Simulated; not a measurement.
**One crystal, many levels of theory: HfSSe/HfSSe (1T bilayer)**

Wanted: a ladder of band gaps for HfSSe/HfSSe (1T bilayer), cheapest first.

Main program and level: unnamed code; density functionals, hybrids and G0W0, plane waves, PAW.

In doubt: masses and optical values from hybrid runs of this build are listed as unsure (step 6), which bears on the screening that GW takes from such a start.

## Step 1: Set-up

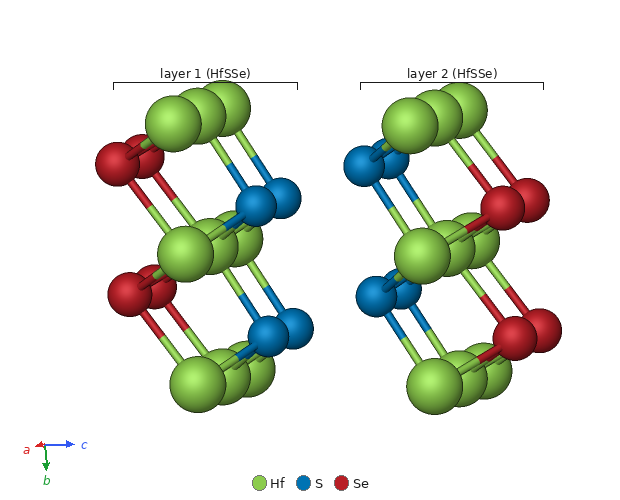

The cell as given, from the side, with the c axis across the page (hafnium green, sulfur blue, selenium red). 2×2×1 cells are drawn. Some periodic images of atoms are drawn too.

The cell holds 6 atoms: 2 Hf, 2 S and 2 Se. Cell: a = 3.675 Å, b = 3.675 Å, c = 41.100 Å, α = 90.0°, β = 90.0°, γ = 120.0°. Regions: layer 1 (HfSSe), 3 atoms (1 Hf, 1 S and 1 Se); layer 2 (HfSSe), 3 atoms (1 Hf, 1 S and 1 Se). Vacuum lies along c.

The structure was relaxed with PBE-D3(BJ). The runs that relaxed it are not among those shown. Spin-orbit coupling is left out unless a step names it. The Coulomb interaction is cut off across the vacuum.

## Step 2: PBE on the 6×6×1 mesh

Levels along a band path, at the cheap level, show where the edges lie and whether the meshes to come will hold them.

This step: DFT, PBE, plane waves, PAW; PAW set soft_1.

input.yaml

```yaml
crystal:
  lattice:
    - [3.6753559901, 0.0, 0.0]
    - [-1.837677995, 3.1829516553, 0.0]
    - [0.0, 0.0, 41.1]
  atoms:
    - { symbol: Hf, position: [0.0, 0.0, 0.4308815374] }
    - { symbol: S, position: [0.3333333333, 0.6666666667, 0.4648873815] }
    - { symbol: Se, position: [0.6666666667, 0.3333333333, 0.3911806764] }
    - { symbol: Hf, position: [0.0, 0.0, 0.5691184626] }
    - { symbol: S, position: [0.6666666667, 0.3333333333, 0.5351126185] }
    - { symbol: Se, position: [0.3333333333, 0.6666666667, 0.6088193236] }
  periodic: [true, true, false]
kpoints:
  mp_grid: { grid: [6, 6, 1] }
  band_path:
    path:
      - [0, 0, 0]
      - [0.5, 0, 0]
      - [0.3333333333333, 0.3333333333333, 0]
      - [0, 0, 0]
    npoints: 10
hamiltonian:
  xc: pbe
  pseudopotentials: { kind: paw, paw: { folder: soft_1 } }
scf:
  occupations: { method: fermi_dirac, width: 0.02 }
  n_extra_bands: 6
output:
  eigenvalues: true
  write_density: true
  write_potential: true
  elf: true
  volumetric_format: npy
```

Run with:

```console
> dft run input.yaml --threads 4 --pin off --max-ram 17510MiB --backend cpu --events-out ev --progress --plain --runs-dir out
```

Numbers of over 12 decimals in the logs are rounded to 6 here.

The log of the run:

```text
scf.n_extra_bands = 6 over 48 filled bands (N_el = 96.0): the run solves 54 bands
Engine: dft, aarch64-unknown-linux-gnu
Pseudopotentials: kind: paw
Pseudopotential: Hf, paw, valence charge 26, recommended cutoff 420 eV (normal), soft_1/Hf.paw
Pseudopotential: S, paw, valence charge 6, recommended cutoff 420 eV (normal), soft_1/S.paw
Pseudopotential: Se, paw, valence charge 16, recommended cutoff 420 eV (normal), soft_1/Se.paw
Functional definition: PBE
  parameter kappa = 0.804
  parameter beta = 0.066725
  exchange = pbe_x(kappa = kappa, mu = beta*pi^2/3)
  correlation = pbe_c(beta = beta)
Crystal: 6 atoms, lattice volume = 480.808 Å³
Basis set: ecut = 420 eV, 9365 PW (Γ)
Bands: 54, of which v1, the nominal top of the filled ones, is band 48 counted from 1 (47 counted from 0)
Symmetry: 12 space group operations
Space group: P-3m1 (ITA 164), of the structure as read, at distance tolerance 7.8e-5 Å
k-points: 7 of 36
Non-local potential: Hf, projectors of the file, l = 0: 3, l = 1: 2, l = 2: 2, l = 3: 3
Non-local potential: S, projectors of the file, l = 0: 2, l = 1: 2, l = 2: 1
Non-local potential: Se, projectors of the file, l = 0: 2, l = 1: 2, l = 2: 3, l = 3: 1
PAW form: soft (Blöchl's): semilocal exchange-correlation on the pseudo side does not see the compensation charge
PAW one-centre angular grid: Hf, 590 points (default); XC on 64 Gauss nodes
PAW one-centre angular grid: S, 110 points (default); XC on 64 Gauss nodes
PAW one-centre angular grid: Se, 590 points (default); XC on 64 Gauss nodes
Initial density: superposition of atomic densities (neutral atoms: chi_scale 0, normalization atom)
Initial wavefunctions: pseudopotential atomic-orbital guess
Functional: x = pbe(κ = 0.804, μ = 0.219515), c = pbe(β = 0.066725)
SCF iter   1: F=—  HF=-44196.760944 eV  |F-HF|=—  |Δ(HF+E_count)|=         —  Δρ=2.56e-2  dr2=5.04e0  ethr=3.10e-3  ⟨swp⟩=13.1  Hψ=2076  notcnv=0
preconditioner: auto → Resta (q_TF=auto, 2.086 Å⁻¹)  ε∞=2.5  [insulator: Δε(μ)=1.447 eV  Ē_g=10.847 eV  σ=0.020 eV  W_gap=1.00  n_scr=80 (ndim 8)  ℏωp=13.1 eV  f_vac=0.696  D(μ)=0.00/eV (n_scr^D=0)  ε∞_Penn≈2.5  vacuum switching on, ρ_ref=8.5e-3 e/Å³]
SCF iter   2: F=—  HF=-44195.461812 eV  |F-HF|=—  |Δ(HF+E_count)|=    1.30e0  Δρ=1.04e-2  dr2=6.46e-1  ethr=3.10e-3  ⟨swp⟩=4.6  Hψ=818  notcnv=0  defer=14
SCF iter   3: F=—  HF=-44195.353915 eV  |F-HF|=—  |Δ(HF+E_count)|=   1.08e-1  Δρ=5.48e-3  dr2=1.53e-1  ethr=6.72e-4  ⟨swp⟩=3.0  Hψ=752  notcnv=0  defer=14
SCF iter   4: F=—  HF=-44195.348932 eV  |F-HF|=—  |Δ(HF+E_count)|=   4.98e-3  Δρ=2.25e-3  dr2=4.63e-2  ethr=1.59e-4  ⟨swp⟩=3.9  Hψ=825  notcnv=0  defer=14
SCF iter   5: F=—  HF=-44195.350222 eV  |F-HF|=—  |Δ(HF+E_count)|=   1.29e-3  Δρ=1.15e-3  dr2=3.08e-2  ethr=4.83e-5  ⟨swp⟩=4.3  Hψ=724  notcnv=0  defer=12
SCF iter   6: F=—  HF=-44195.348213 eV  |F-HF|=—  |Δ(HF+E_count)|=   2.01e-3  Δρ=3.99e-4  dr2=1.86e-3  ethr=3.21e-5  ⟨swp⟩=3.9  Hψ=587  notcnv=0  defer=10
SCF iter   7: F=—  HF=-44195.348058 eV  |F-HF|=—  |Δ(HF+E_count)|=   1.55e-4  Δρ=1.39e-4  dr2=2.09e-4  ethr=1.93e-6  ⟨swp⟩=3.3  Hψ=759  notcnv=0  defer=10
SCF iter   8: F=—  HF=-44195.348075 eV  |F-HF|=—  |Δ(HF+E_count)|=   1.74e-5  Δρ=5.42e-5  dr2=1.20e-5  ethr=2.18e-7  ⟨swp⟩=2.9  Hψ=761  notcnv=0  defer=10
SCF iter   9: F=—  HF=-44195.348278 eV  |F-HF|=—  |Δ(HF+E_count)|=   2.03e-4  Δρ=1.49e-5  dr2=1.24e-6  ethr=1.25e-8  ⟨swp⟩=3.1  Hψ=868  notcnv=0  defer=10
SCF iter  10: F=-44195.348280 eV  HF=-44195.348280 eV  |F-HF|=3.84e-8  |Δ(HF+E_count)|=   1.10e-6  Δρ=4.15e-6  dr2=7.74e-8  ethr=1.04e-10  ⟨swp⟩=13.0  Hψ=2054  notcnv=0
SCF 1 converged in 10 iterations: F = -44195.348280 eV  dr2 = 7.74e-8
[...]
NSCF: frozen V_eff on 31 k-points
WARN: The output density's exchange-correlation potential varies sharply where the density is thin. Do not read a vacuum level from v_tot or v_xc, or from such a field of the output density. On a cell that repeats whose density bears no net charge and no dipole along the vacuum's axis use v_es (v_loc + v_h of the components); under efield.dipole_correction with no amplitude use v_es + v_field, which holds any externa [...]
SCF converged after 10 iterations
Free energy (F): -44195.348280 eV
Harris-Foulkes:  -44195.348280 eV  (|F-HF|=3.84e-8)
Internal energy: -44195.348280 eV  (E = F + TS)
E sigma→0 (E₀):  -44195.348280 eV
Fermi energy:    -5.382518 eV
--- Per-component energies (eV) ---
  E_band       = -2613.196057
  E_kinetic    = 1243.686559
  E_local      = -478096.065066  (includes V_loc(G=0)·N_el)
  E_nonlocal   = -518.886272
  E_hartree    = 238063.117478
  E_xc         = -880.762717
  E_vxc        = -855.251280  (∫ρ·V_xc dr)
  E_paw        = -20871.746593  (= ΣΔE_a)
  E_vpaw       = -512.896682  (= ΣTr[D̂ρ^β])
  E_aug_tail   = -0.000585  (compensation charges beyond the density's cutoff)
  E_ewald      = 216865.308917
  E_smearing   = -0.000000  (= −TS)
  E_closure    = -0.000000  (closes the sum)
  Σ components = -44195.348280   (vs F -44195.348280, Δ=0.00e0)
--- Band table (eV; the first three rows and the last of 7) ---
  k-point 0: bands = [... 44 lower, -5.7754, -5.7754, -5.7067, -5.7067, -4.1629, -4.1629, -4.1275, -4.1275, ... 2 higher]
  k-point 1: bands = [... 44 lower, -6.7648, -6.4101, -6.3360, -6.3317, -4.3183, -4.2908, -3.3686, -3.3479, ... 2 higher]
  k-point 2: bands = [... 44 lower, -7.2051, -6.8650, -6.8199, -6.7971, -4.8550, -4.8025, -2.5680, -2.5137, ... 2 higher]
  k-point 6: bands = [... 44 lower, -8.0673, -7.8267, -7.8267, -7.8166, -3.4953, -3.3074, -2.8435, -2.8435, ... 2 higher]
```

It took 9.1 s on 4 threads of Arm Neoverse V1, shared host; peak memory 1 GiB; 35 s of CPU time.

The column dr2 measures how far the density is from self-consistency, as an energy; F and HF (Harris–Foulkes) agree once it is small.

This step gave:

```
filled bands                    : 48
gap                             : 0.6563 eV
valence top at                  : Γ
conduction bottom at            : M
least direct gap                : 1.544 eV
cell height                     : 41.10 Å
thickness between outer atoms   : 8.945 Å
ionisation potential (top face) : 5.707 eV
electron affinity (top face)    : 5.050 eV
```

The gap is indirect, with the least direct gap 0.89 eV higher.

## Step 3: PBE+SOC on the 6×6×1 mesh

The many-body steps leave out spin-orbit coupling, so its effect is taken from a two-component run, with twice the bands.

This step: DFT, PBE with spin-orbit coupling, plane waves, PAW; PAW set soft_1.

input.yaml, the sections that differ from step 2:

```yaml
kpoints:
  mp_grid: { grid: [6, 6, 1] }
  band_path:
    path: [[0.0, 0.0, 0.0], [0.5, 0.0, 0.0], [0.3333333333, 0.3333333333, 0.0]]
    npoints: 1
hamiltonian:
  xc: pbe
  pseudopotentials: { kind: paw_fr, paw: { folder: soft_1 } }
scf:
  occupations: { method: fermi_dirac, width: 0.02 }
  n_extra_bands: 12
magnetization:
  noncollinear: true
  spin_orbit: true
# crystal, output: as in step 2
```

The log of the run:

```text
[...]
non-collinear run that drives no moment, with spin-orbit: no starting moment large enough to seed its density (crystal.atoms[].spin), no starting occupations that ask for one, no magnetisation constraint and no magnetic field, so the semilocal B_xc is pinned to zero
Crystal: 6 atoms, lattice volume = 480.808 Å³
Basis set: ecut = 420 eV, 9365 PW (Γ)
Bands: 108, of which v1, the nominal top of the filled ones, is band 96 counted from 1 (95 counted from 0)
Symmetry: 12 space group operations + 12 with time reversal
[...]
k-points: 7 of 36
Projection manifold: j_resolved (fully-relativistic pseudo-atomic orbitals)
[...]
SCF iter   1: F=—  HF=-44234.375463 eV  |F-HF|=—  |Δ(HF+E_count)|=         —  Δρ=2.55e-2  dr2=4.95e0  dr2_m=0.00e0 (ungated)  ethr=3.10e-3  |M|=0.00e0 ∫|m|=0.00e0 μB  |m|>n=0.0e0 m-floor=0.0e0 τ_xc=0.0e0  β_m=0.30  ⟨swp⟩=11.7  Hψ=2533  notcnv=0
[...]
site 2: m = (+0.0000, +0.0000, +0.0000) μB, |m| = 0.0000 μB  (R = 1.10 Å)
  site 3: m = (+0.0000, +0.0000, +0.0000) μB, |m| = 0.0000 μB  (R = 1.05 Å)
  site 4: m = (+0.0000, +0.0000, +0.0000) μB, |m| = 0.0000 μB  (R = 1.05 Å)
  site 5: m = (+0.0000, +0.0000, +0.0000) μB, |m| = 0.0000 μB  (R = 1.10 Å)
Free energy (F): -44232.983280 eV
[...]
Internal energy: -44232.983279 eV  (E = F + TS)
E sigma→0 (E₀):  -44232.983279 eV
Entropy (-TS):   -0.000000 eV (-0.000 meV/atom)
Fermi energy:    -5.310003 eV
[...]
--- Band table (eV; the first three rows and the last of 7) ---
  k-point 0: bands = [... 92 lower, -5.6355, -5.6355, -5.5631, -5.5631, -4.1730, -4.1730, -4.1591, -4.1591, ... 8 higher]
  k-point 1: bands = [... 92 lower, -6.3607, -6.3607, -6.2102, -6.2102, -4.3131, -4.3131, -4.2730, -4.2730, ... 8 higher]
  k-point 2: bands = [... 92 lower, -6.8190, -6.8190, -6.6655, -6.6655, -4.8421, -4.8421, -4.7849, -4.7849, ... 8 higher]
  k-point 6: bands = [... 92 lower, -7.8025, -7.8025, -7.7866, -7.7866, -3.4906, -3.4906, -3.3117, -3.3117, ... 8 higher]
[key lines of the parts left out:]
SCF converged after 11 iterations
Magnetization: |M| = 0.0000 μB,  M = (+0.0000, +0.0000, +0.0000) μB
```

Run time: 56 s. Hardware: 4 threads; peak memory 3.1 GiB.

This step gave:

```
gap                             : 0.5281 eV
valence top at                  : Γ
conduction bottom at            : M
least direct gap                : 1.390 eV
cell height                     : 41.10 Å
thickness between outer atoms   : 8.945 Å
ionisation potential (top face) : 5.563 eV
electron affinity (top face)    : 5.035 eV
```

The gap stands −0.13 eV against PBE.

## Step 4: HSE06 on the 6×6×1 mesh

The screened hybrid is the usual rung above semilocal functionals: a quarter of exact exchange, cut off beyond a few ångström.

This step: DFT, HSE06, plane waves, PAW; PAW set soft_1.

Changes to input.yaml since step 3:

```diff
@@ -19,10 +19,7 @@
 hamiltonian:
-  xc: pbe
-  pseudopotentials: { kind: paw_fr, paw: { folder: soft_1 } }
+  xc: hse06
+  pseudopotentials: { kind: paw, paw: { folder: soft_1 } }
 scf:
-  occupations: { method: fermi_dirac, width: 0.02 }
-  n_extra_bands: 12
-magnetization:
-  noncollinear: true
-  spin_orbit: true
+  occupations: { method: fixed }
+  n_extra_bands: 6
 output:
```

The log of the run:

```text
[...]
davidson cushion auto → on  (no smearing: the cushion is to keep the highest requested band from converging to the state above it; pin scf.eigensolver.cushion to override)
Crystal: 6 atoms, lattice volume = 480.808 Å³
Basis set: ecut = 420 eV, 9365 PW (Γ)
Bands: 54, of which v1, the nominal top of the filled ones, is band 48 counted from 1 (47 counted from 0)
[... 1 set-up line as in the run before ...]
[...]
k-points: 7 of 36
[...]
k-point 0: bands = [... 44 lower, -6.3713, -6.3713, -6.3001, -6.3001, -3.9088, -3.9088, -3.8691, -3.8691, ... 2 higher]
  k-point 1: bands = [... 44 lower, -7.4636, -7.0263, -6.9866, -6.9428, -4.1002, -4.0631, -3.0647, -3.0364, ... 2 higher]
  k-point 2: bands = [... 44 lower, -7.9495, -7.5731, -7.5371, -7.5022, -4.6869, -4.6485, -2.1442, -2.0801, ... 2 higher]
  k-point 6: bands = [... 44 lower, -8.9355, -8.6917, -8.6393, -8.6393, -3.1771, -2.9465, -2.4771, -2.4771, ... 2 higher]
  the weakly bound empty levels are not read free of the cell's end (exact_exchange)
[key lines of the parts left out:]
Free energy (F): -44200.593670 eV
Fermi energy:    -6.300099 eV
```

Run time: 3.2 min. Hardware: 4 threads; peak memory 9 GiB.

This step gave:

- gap: 1.388 eV
- valence top at: Γ
- conduction bottom at: M
- least direct gap: 2.391 eV
- ionisation potential (top face): 6.300 eV
- electron affinity (top face): 4.912 eV

The gap stands +0.73 eV against PBE.

## Step 5: G0W0@PBE, 6×6×1 mesh, 709 empty bands, screening to 75 eV, PAW set soft_1 files

G0W0 replaces the xc potential by the self-energy, built once from these orbitals. Only a window of levels is corrected, while the sums run over the empty bands that the input names. This step takes PAW set soft_1 files.

This step: G0W0 on PBE, plane waves, PAW; PAW set soft_1.

Changes to input.yaml since step 4:

```diff
@@ -15,7 +15,4 @@
   mp_grid: { grid: [6, 6, 1] }
-  band_path:
-    path: [[0.0, 0.0, 0.0], [0.5, 0.0, 0.0], [0.3333333333, 0.3333333333, 0.0]]
-    npoints: 1
 hamiltonian:
-  xc: hse06
+  xc: pbe
   pseudopotentials: { kind: paw, paw: { folder: soft_1 } }
@@ -23,8 +20,8 @@
   occupations: { method: fixed }
-  n_extra_bands: 6
-output:
-  eigenvalues: true
-  write_density: true
-  write_potential: true
-  elf: true
-  volumetric_format: npy
+  convergence: { dr2_threshold: 1.0e-10 }
+gw:
+  n_empty_bands: 709
+  ecut_chi: 75.0
+  qp_bands: [v2, c2]
+  qp_kpoints: band_edges
+  screening: { model: contour_deformation }
```

The log of the run:

```text
[...]
Crystal: 6 atoms, lattice volume = 480.808 Å³
Basis set: ecut = 420 eV, 9365 PW (Γ)
Bands: 58, of which v1, the nominal top of the filled ones, is band 48 counted from 1 (47 counted from 0)
[... 1 set-up line as in the run before ...]
[...]
k-points: 7 of 36
[...]
1    50     -4.2906   -10.5318    -4.3116   -15.3381  0.7237    -3.7859    -3.7960  root
[...]
3    47     -6.9111   -17.9286     2.0856   -15.3521  0.7118    -7.4128    -7.4020  root
     3    48     -6.8283   -18.0227     2.0721   -15.4625  0.7147    -7.3267    -7.3163  root
     3    49     -5.0502   -10.2045    -3.8273   -14.4525  0.7313    -4.6234    -4.6296  root
     3    50     -4.9725   -10.3755    -3.7634   -14.5671  0.7299    -4.5378    -4.5443  root
[key lines of the parts left out:]
SCF converged after 15 iterations
Free energy (F): -44195.348280 eV
Fermi energy:    -5.706571 eV
```

Elapsed: 12 min, on 4 threads; peak memory 6.2 GiB; 49 min of CPU time.

This step gave:

| Item | Value |
| --- | --- |
| bands summed | 757 |
| plane waves in the screening matrix | 749 |
| G0W0 gap on the mesh | 1.462 eV |
| k of the valence top | 0, 0, 0 |
| k of the conduction bottom | 0, -0.5, 0 |
| starting gap on the mesh | 0.6564 eV |
| least direct G0W0 gap on the computed points | 2.466 eV |

The gap on the mesh goes from 0.66 eV to 1.46 eV, a correction of +0.81 eV. Between the two edge states, bare exchange in place of the xc potential would open the gap by 6.18 eV, and correlation takes back 5.37 eV.

## Step 6: G0W0@HSE06, 6×6×1 mesh, 329 empty bands, screening to 45 eV, PAW set soft_1 files

The same correction from a different start measures what one shot leaves open. Bands and cutoff are not those of the step before, so part of the change comes from them.

This step: G0W0 on HSE06, plane waves, PAW; PAW set soft_1.

Changes to input.yaml since step 5:

```diff
@@ -16,3 +16,3 @@
 hamiltonian:
-  xc: pbe
+  xc: hse06
   pseudopotentials: { kind: paw, paw: { folder: soft_1 } }
@@ -20,6 +20,5 @@
   occupations: { method: fixed }
-  convergence: { dr2_threshold: 1.0e-10 }
 gw:
-  n_empty_bands: 709
-  ecut_chi: 75.0
+  n_empty_bands: 329
+  ecut_chi: 45
   qp_bands: [v2, c2]
```

The log of the run:

```text
[...]
Crystal: 6 atoms, lattice volume = 480.808 Å³
Basis set: ecut = 420 eV, 9365 PW (Γ)
Bands: 58, of which v1, the nominal top of the filled ones, is band 48 counted from 1 (47 counted from 0)
[... 1 set-up line as in the run before ...]
[...]
k-points: 7 of 36
[...]
SCF iter   8: F=-44195.347642 eV  HF=-44195.347643 eV  |F-HF|=1.62e-6  |Δ(HF+E_count)|=   7.89e-5  Δρ=5.91e-5  dr2=9.50e-6  ethr=1.93e-7  ⟨swp⟩=4.3  Hψ=1215  notcnv=0
[...]
1    49     -4.1003   -10.0179    -3.8509   -14.4289  0.7743    -3.5331    -3.5403  root
     1    50     -4.0632   -10.0792    -3.8937   -14.5341  0.7730    -3.4947    -3.5021  root
[...]
3    47     -7.6549   -17.9440     2.0836   -15.9223  0.7635    -7.5931    -7.5930  root
     3    48     -7.5725   -18.0312     2.0795   -16.0211  0.7656    -7.5033    -7.5031  root
     3    49     -4.9124    -9.7241    -3.5073   -13.7619  0.7795    -4.3761    -4.3819  root
     3    50     -4.8490    -9.8555    -3.4461   -13.8501  0.7791    -4.2943    -4.3006  root
[key lines of the parts left out:]
Free energy (F): -44200.593670 eV
Fermi energy:    -6.300160 eV
```

Elapsed: 15 min, on 4 threads; peak memory 9.1 GiB.

Numbers from this step:

- bands summed: 377
- plane waves in the screening matrix: 297
- G0W0 gap on the mesh: 1.789 eV
- k of the valence top: 0, 0, 0
- k of the conduction bottom: 0, -0.5, 0
- starting gap on the mesh: 1.388 eV
- least direct G0W0 gap on the computed points: 2.847 eV

Against the run with 6×6×1 mesh, 709 empty bands, screening to 75 eV, PAW set soft_1 files on PBE, the gap moves by +0.33 eV, while the start moved by +0.73 eV.

## Step 7: The ladder

Times are wall times on 4 threads of Arm Neoverse V1, shared host, good to a factor of about two. G0W0 rows are gaps on the mesh, lowered by the amount that the mesh misses the start's edges, a rough step that assumes the same correction there, and left as they are where G0W0 moved an edge. Each GW time includes its own self-consistent start, and the row with a band path holds that path's cost.

```tsv
level	mesh	empty bands, cutoff	gap (eV)	least direct gap (eV)	time
PBE	6×6×1	-	0.66	1.54	9.1 s
PBE+SOC	6×6×1	-	0.53	1.39	56 s
HSE06	6×6×1	-	1.39	2.39	3.2 min
G0W0@PBE	6×6×1	709, 75 eV	1.46	-	12 min
G0W0@HSE06	6×6×1	329, 45 eV	1.79	-	15 min
```

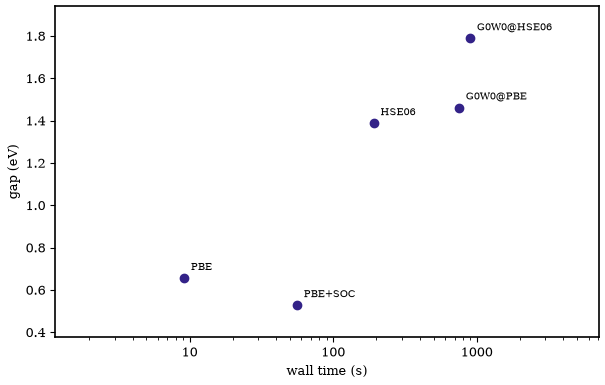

Gap against wall time for each level.

## Step 8: Outcome

| Quantity | Value |
| --- | --- |
| PBE | 0.66 eV |
| PBE+SOC | 0.53 eV |
| HSE06 | 1.39 eV |
| G0W0@PBE | 1.46 eV (757 bands) |
| G0W0@HSE06 | 1.79 eV (377 bands) |
| how G0W0 is read | gap on the mesh, lowered by the amount that the mesh misses the start's edges, a rough step that assumes the same correction there |
| known limits | not at the basis limit; coarse mesh for a sheet; no spin-orbit coupling |

The lowest rung within 0.25 eV of G0W0@PBE is HSE06 (1.39 eV), though that yardstick moves with the start of G0W0. Of the functionals, HSE06 lies nearest G0W0@PBE (−0.07 eV), at 0.25 times its time. The G0W0 values span 0.33 eV over their starting points, which themselves span 0.73 eV; the highest and lowest are at different counts of bands, so the spread is not like for like. Spin-orbit coupling changes the PBE gap by −0.13 eV; only rows marked SOC hold it. The G0W0 rows differ in bands and cutoff, so their differences hold a basis part of either sign. Bands and cutoff are finite, so the gap is not at the basis limit. The miss can reach some tenths of an eV and take either sign; the mesh is an error of its own. The mesh in the plane is coarse for a sheet; gap and any exciton binding can still move on denser ones.

[Paths, hosts, dates, memory and timing lines, banners, echoed tables and standing remarks are left out of the program output.]

[Logs are printed without paths, hosts, clocks, repeated set-up lines and the standing remarks that a program may print on its own settings, such as how far it seeks lower states.]

[Runs of the session that timed out or met a known fault of the program may be left out.]

[Cells called generated may have been cut or substituted from an entry of the Crystallography Open Database or the Materials Project.]

[Hosts, paths, dates, database ids (printed as entryN), source tags and the programs' standing remarks are cut or masked in the printed files.]
